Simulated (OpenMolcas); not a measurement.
## Single-point calculation of AlH$_{2}$Cl

The run: single-point calculation of AlH$_{2}$Cl. Method and program: HF/STO-3G, UHF (OpenMolcas 26.06).

A bond length was changed on purpose from its optimised value.

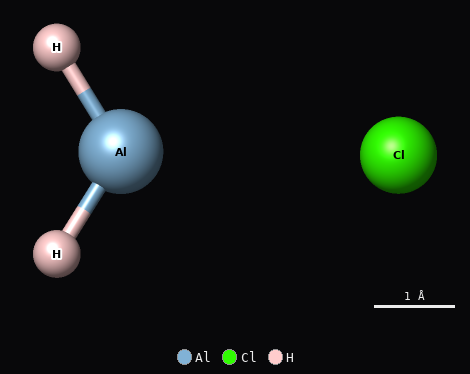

*The structure as given in the input (ball-and-stick view, seen on its broad side). Sticks mark near contacts.*

### Results in brief

```csv
quantity,value
outcome,converged
total energy,−694.617883 hartree
basis functions,20
HOMO,−5.13 eV
LUMO,1.97 eV
dipole moment,9.94 debye
hardware,"1 thread of Arm Neoverse V2, 24 GiB of memory available, shared host"
wall time,1.7 s
peak memory,0.37 GiB
```

### Notes

The record of the run, not the program, notes: the Hartree-Fock reference is not the lowest state of its kind.

### The input
```
* AlClH2 Hartree-Fock

&GATEWAY
 BasLib=$CurrDir
 Coord=struct.xyz
 Basis=STO-3G
 Group=NoSym

&SEWARD

&SCF
 UHF
 Scramble=0.25
 PrOrbitals=1 1
```

### File struct.xyz
```
4

Al    -1.044740     0.109731    -1.216454
Cl     1.246110    -0.130950     1.450370
H     -2.294520    -0.782099    -1.297154
H     -0.852270     1.112771    -2.365594
```

Launched with:
```bash
export MOLCAS_MEM=1860
pymolcas step1.input > step1.log
```

### Output
```
--- Start Module: gateway ---

                                              &GATEWAY

                       available to each process: 1.9 GB of memory, 1 thread

 Basis Set     1 Label: AL.STO-3G
 Basis set is read from library:.
 basistype.tbl is not found

 Basis Set     2 Label: CL.STO-3G
 Basis set is read from library:.
 basistype.tbl is not found

 Basis Set     3 Label: H.STO-3G
 Basis set is read from library:.
 basistype.tbl is not found

++    Symmetry information:
      ---------------------

                    Character Table for C1

                             E
                    a        1  x, y, xy, Rz, z, xz, Ry, yz, Rx, I
--

++    Basis set information:
      ----------------------

      Basis set label: AL.STO-3G.........

      Electronic valence basis set:
      ------------------
      Associated Effective Charge  13.000000 au
      Associated Actual Charge     13.000000 au
      Nuclear Model: Point charge

      Shell  nPrim  nBasis  Cartesian Spherical Contaminant
         s       9       3        X
         p       6       2        X

      Basis set label: CL.STO-3G.........

      Electronic valence basis set:
      ------------------
      Associated Effective Charge  17.000000 au
      Associated Actual Charge     17.000000 au
      Nuclear Model: Point charge

      Shell  nPrim  nBasis  Cartesian Spherical Contaminant
         s       9       3        X
         p       6       2        X

      Basis set label: H.STO-3G.........

      Electronic valence basis set:
      ------------------
      Associated Effective Charge   1.000000 au
      Associated Actual Charge      1.000000 au
      Nuclear Model: Point charge

      Shell  nPrim  nBasis  Cartesian Spherical Contaminant
         s       3       1        X
--

++    Molecular structure info:
      -------------------------

                    ************************************************
                    **** Cartesian Coordinates / bohr, angstrom ****
                    ************************************************

     Center  Label                x              y              z                     x              y              z
        1      AL1             -1.974272       0.207362      -2.298765             -1.044740       0.109731      -1.216454
        2      CL2              2.354807      -0.247460       2.740802              1.246110      -0.130950       1.450370
        3      H3              -4.336014      -1.477953      -2.451266             -2.294520      -0.782099      -1.297154
        4      H4              -1.610557       2.102832      -4.470325             -0.852270       1.112771      -2.365594

                    ***************************************
                    *    InterNuclear Distances / bohr    *
                    ***************************************

               1 AL1           2 CL2           3 H3            4 H4
    1 AL1      0.000000
    2 CL2      6.659206        0.000000
    3 H3       2.905403        8.557965        0.000000
    4 H4       2.905301        8.558524        4.932215        0.000000

                    *******************************************
                    *    InterNuclear Distances / angstrom    *
                    *******************************************

               1 AL1           2 CL2           3 H3            4 H4
    1 AL1      0.000000
    2 CL2      3.523900        0.000000
    3 H3       1.537473        4.528680        0.000000
    4 H4       1.537419        4.528976        2.610016        0.000000

                    **************************************
                    *    Valence Bond Angles / degree    *
                    **************************************
                          Atom centers                 Phi
                      3 H3       1 AL1      4 H4       116.17
--

            Nuclear Potential Energy             46.31166864 au

--- Stop Module: gateway /rc=_RC_ALL_IS_WELL_ ---

--- Start Module: seward ---

                                              &SEWARD

                       available to each process: 1.9 GB of memory, 1 thread

               SEWARD will generate:
                  Multipole Moment integrals up to order  2
                  Kinetic Energy integrals
                  Nuclear Attraction integrals (point charge)
                  One-Electron Hamiltonian integrals
                  Velocity integrals
                  Orbital angular momentum around (  0.3609  -0.0380   0.4196 )
                  Velocity quadrupole around (  0.3609  -0.0380   0.4196 )
                  Two-Electron Repulsion integrals

                   Integrals are discarded if absolute value <: 1.00E-14
                   Integral cutoff threshold is set to       <: 1.00E-16

            Nuclear Potential Energy             46.31166864 au

      Basis set specifications :
      Symmetry species         a
      Basis functions           20

--- Stop Module: seward /rc=_RC_ALL_IS_WELL_ ---

--- Start Module: scf ---

                                                &SCF

                       available to each process: 1.9 GB of memory, 1 thread

++    Input section:
      --------------

      Header of the integral files:

      Cartesian coordinates in angstrom:
      -----------------------------------------------------
      No.  Label        X            Y            Z
      -----------------------------------------------------
       1   AL1       -1.04474000   0.10973100  -1.21645400
       2   CL2        1.24611000  -0.13095000   1.45037000
       3   H3        -2.29452000  -0.78209900  -1.29715400
       4   H4        -0.85227000   1.11277100  -2.36559400
      -----------------------------------------------------
      Nuclear repulsion energy =   46.31166864
--

++    Orbital specifications:
      -----------------------

      Symmetry species               1
                                     a
      Frozen orbitals                0
      Occupied orbitals alpha       16
      Occupied orbitals beta        16
      Secondary orbitals alpha       4
      Secondary orbitals beta        4
      Deleted orbitals               0
      Total number of orbitals      20
      Number of basis functions     20
--

      Molecular charge                           0.000

++    Optimization specifications:
      ----------------------------

      SCF Algorithm: Conventional USCF
      D(i)-D(i-1) density differences are used
      Number of density matrices in core                 5
      Maximum number of NDDO SCF iterations            400
      Maximum number of HF SCF iterations              400
      Threshold for SCF energy change             1.00E-09
      Threshold for density matrix                1.00E-04
      Threshold for Fock matrix                   1.50E-04
      Threshold for linear dependence             1.00E-09
      Threshold at which DIIS is turned on        1.50E-01
      Maximum depth in the DIIS procedure                5
      Maximum depth in the BFGS Hessian update          30
      Threshold at which QNR/C2DIIS is turned on  7.50E-02
      Threshold for Norm(delta) (QNR/C2DIIS)      1.00E-03
      All orbitals punched on: UHFORB
--

      Input vectors read from INPORB
      Orbital file label: *Guess orbitals
      Start orbitals are scrambled in order to introduce symmetry breaking

++ Convergence information
                               UHF SCF        iterations: Energy and convergence statistics

Iter     Tot. SCF        One-elec.       Two-elec.     Energy      Max Dij or  Max Fij      DNorm      TNorm      AccCon     Time
         Energy          Energy          Energy        Change      Delta Norm                                                in Sec.
   1  -694.489299267 -1060.486519842   319.685551930   0.00E+00    6.10E-01*   1.44E-01*    8.86E+00   9.28E+01   None         0.
   2  -692.801538012 -1054.755241768   315.642035112   1.69E+00*   4.66E-01*   4.98E-01*    5.47E+00   9.19E+01   EDIIS        0.
   3  -694.614093027 -1061.355035854   320.429274182  -1.81E+00*   1.02E-01*   1.85E-02*    1.51E+00   9.28E+01   EDIIS        0.
   4  -694.617158497 -1061.015774300   320.086947159  -3.07E-03*   3.09E-02*   5.92E-03*    2.96E-01   9.28E+01   c2DIIS       0.
   5  -694.617531242 -1060.929883423   320.000683537  -3.73E-04*   3.30E-02*   3.24E-03*    7.55E-02   9.28E+01   QNRc2DIIS    0.
   6  -694.617665476 -1060.925161044   319.995826923  -1.34E-04*   1.19E-01*   2.49E-03*    5.70E-02   9.28E+01   QNRc2DIIS    0.
   7  -694.617879613 -1060.911426515   319.981878257  -2.14E-04*   6.28E-03*   5.81E-04*    2.05E-01   9.28E+01   QNRc2DIIS    0.
   8  -694.617882770 -1060.918319858   319.988768443  -3.16E-06*   3.55E-03*   2.12E-04*    1.05E-02   9.28E+01   QNRc2DIIS    0.
   9  -694.617883518 -1060.923018953   319.993466789  -7.49E-07*   2.61E-03*   1.74E-04*    5.95E-03   9.28E+01   QNRc2DIIS    0.
  10  -694.617883829 -1060.925738593   319.996186120  -3.10E-07*   8.51E-03*   2.87E-04*    4.37E-03   9.28E+01   QNRc2DIIS    0.
  11  -694.617882774 -1060.923062498   319.993511079   1.05E-06*   6.28E-04    3.63E-05     1.43E-02   9.28E+01   QNRc2DIIS    0.
  12  -694.617882821 -1060.922545020   319.992993554  -4.68E-08*   1.21E-03*   2.69E-05     1.06E-03   9.28E+01   QNRc2DIIS    0.
  13  -694.617882862 -1060.922146015   319.992594509  -4.05E-08*   2.93E-04    1.14E-05     2.03E-03   9.28E+01   QNRc2DIIS    0.
  14  -694.617882866 -1060.922386558   319.992835047  -4.49E-09*   7.39E-05    5.02E-06     4.76E-04   9.28E+01   QNRc2DIIS    0.
  15  -694.617882867 -1060.922411449   319.992859937  -5.89E-10    1.68E-04    3.07E-06     1.17E-04   9.28E+01   QNRc2DIIS    0.

       Convergence after  15 Iterations
--

 *****************************************************************************************************************************
 *                                             SCF/KS-DFT Program, Final results                                             *
 *                                                       Final Results                                                       *
 *****************************************************************************************************************************

::    Total SCF energy                               -694.6178828666
      One-electron energy                           -1060.9224114486
      Two-electron energy                             319.9928599373
      Nuclear repulsion energy                         46.3116686447
      Kinetic energy (interpolated)                   684.2583876354
      Virial theorem                                    1.0151397417
      Total spin, S(S+1)                                0.0000000000
      Total spin, S                                     0.0000000000
      Max non-diagonal density matrix element           0.0000746403
      Max non-diagonal Fock matrix element              0.0000139036

      All orbitals with orbital energies smaller than  E(LUMO)+0.5 are printed

++    Molecular orbitals:
      -------------------

      Title: UHF orbitals (alpha)

      Molecular orbitals for symmetry species 1: a

          Orbital            1         2         3         4         5         6         7         8         9        10
          Energy         -103.3375  -57.9672  -10.0540   -7.4959   -7.4938   -7.4938   -4.8867   -3.1123   -3.1122   -3.1112
          Occ. No.          1.0000    1.0000    1.0000    1.0000    1.0000    1.0000    1.0000    1.0000    1.0000    1.0000

          Orbital           11        12        13        14        15        16        17        18        19        20
          Energy           -0.7704   -0.5883   -0.4502   -0.2033   -0.2030   -0.1885    0.0723    0.1997    0.4917    0.5599
          Occ. No.          1.0000    1.0000    1.0000    1.0000    1.0000    1.0000    0.0000    0.0000    0.0000    0.0000

--

      All orbitals with orbital energies smaller than  E(LUMO)+0.5 are printed

++    Molecular orbitals:
      -------------------

      Title: UHF orbitals (beta)

      Molecular orbitals for symmetry species 1: a

          Orbital            1         2         3         4         5         6         7         8         9        10
          Energy         -103.3375  -57.9672  -10.0540   -7.4959   -7.4938   -7.4938   -4.8867   -3.1123   -3.1122   -3.1112
          Occ. No.          1.0000    1.0000    1.0000    1.0000    1.0000    1.0000    1.0000    1.0000    1.0000    1.0000

          Orbital           11        12        13        14        15        16        17        18        19        20
          Energy           -0.7704   -0.5883   -0.4502   -0.2033   -0.2030   -0.1885    0.0723    0.1997    0.4917    0.5599
          Occ. No.          1.0000    1.0000    1.0000    1.0000    1.0000    1.0000    0.0000    0.0000    0.0000    0.0000

--

++    Molecular charges:
      ------------------

      Mulliken charges per centre and basis function type
      ---------------------------------------------------

                            AL1                     CL2                     H3                      H4
                     alpha        beta       alpha        beta       alpha        beta       alpha        beta
      1s           2.5278      2.5278      2.9994      2.9994      0.5905      0.5905      0.5905      0.5905
      2px          1.1442      1.1442      1.9421      1.9421      0.0000      0.0000      0.0000      0.0000
      2pz          1.1173      1.1173      1.9216      1.9216      0.0000      0.0000      0.0000      0.0000
      2py          1.1676      1.1676      1.9992      1.9992      0.0000      0.0000      0.0000      0.0000
      Total        5.9569      5.9569      8.8622      8.8622      0.5905      0.5905      0.5905      0.5905
      Total             11.9137                 17.7244                  1.1809                  1.1809

      Charge            1.0863                 -0.7244                 -0.1809                 -0.1809

      Total electronic charge=   32.000000

      Total            charge=   -0.000000
--

++    Molecular orbitals:
      -------------------

      Title: Natural orbitals

      Molecular orbitals for symmetry species 1: a

          Orbital            1         2         3         4         5         6         7         8         9        10
          Energy         -103.3375  -57.9672  -10.0540   -7.4959   -7.4938   -7.4938   -4.8866   -3.1122   -3.1122   -3.1112
          Occ. No.          2.0000    2.0000    2.0000    2.0000    2.0000    2.0000    2.0000    2.0000    2.0000    2.0000

          Orbital           11        12        13        14        15        16        17        18        19        20
          Energy           -0.7697   -0.2033   -0.2035   -0.1983   -0.5864   -0.4427    0.1438    0.5593    0.3997    0.2207
          Occ. No.          2.0000    2.0000    2.0000    2.0000    2.0000    2.0000    0.0000    0.0000    0.0000    0.0000

--

++    Molecular properties:
      ---------------------

      Charge (e):
                      =   -0.0000
      Dipole Moment (debye):
      Origin of the operator (angstrom)=    0.1910   -0.0201    0.2221
                   X= -6.4586E+00               Y=  6.7834E-01               Z= -7.5201E+00           Total=  9.9361E+00
      Quadrupole Moment (debye*angstrom):
      Origin of the operator (angstrom)=    0.1910   -0.0201    0.2221
                  XX= -2.4089E+01              XY= -1.5601E+00              XZ= -2.3378E+00              YY= -2.2238E+01
                  YZ=  1.7395E+00              ZZ= -2.4477E+01
      In traceless form (debye*angstrom)
                  XX= -7.3111E-01              XY= -2.3402E+00              XZ= -3.5067E+00              YY=  2.0447E+00
                  YZ=  2.6092E+00              ZZ= -1.3136E+00
--

--- Stop Module: scf /rc=_RC_ALL_IS_WELL_ ---

.##################.
.# Happy landing! #.
.##################.

    Timing: Wall=1.47 User=1.07 System=0.29
```

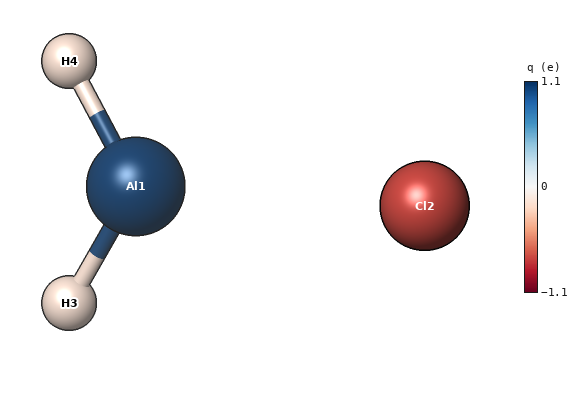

*Mulliken charges, as the colour of each atom (ball-and-stick view, seen at a tilt; atoms are numbered from 1 in the order of the input).*

By element: Al +1.09, Cl −0.72 and H −0.18 e.
